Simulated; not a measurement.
# Layer-resolved density of states of Ca/Ir(100)

The density of states of Ca/Ir(100), projected onto the atoms of each layer (PBE, 6 × 6 k-points in the plane). Symbols along the top name the layers, the dashed line is the Fermi level. The brightest or darkest 1 % of values share one colour.

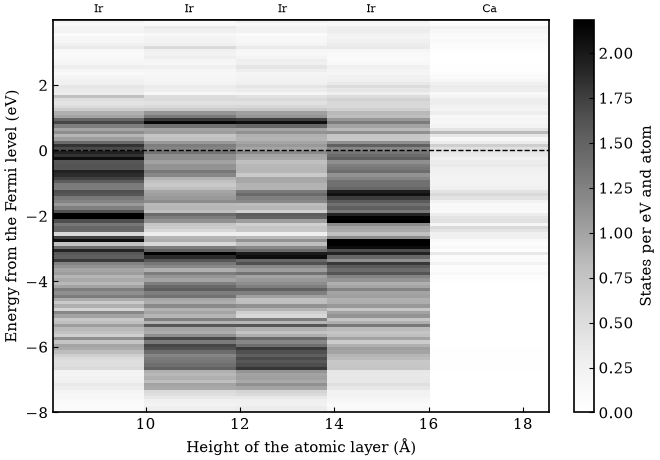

Within 1 eV of the Fermi level the Ir layer at 9.0 Å has the most states, 1.56 per eV and atom, and the Ca layer at 17.3 Å the fewest, 0.33. There is one Ca atom to 14.7 Å² of surface. Ca sits on the upper face alone, on top of metal atoms; whether it would rather sit elsewhere isn't told here. The lower face is bare. Spin–orbit coupling is left out.

Unless a measurement is named, the values are calculated.

Run time: 6.5 min on 4 threads of Arm Neoverse V1, shared host (relaxation of atoms and DOS, PBE, CaIr8, 18 atoms, k-mesh 6×6×1, cutoff 420 eV).
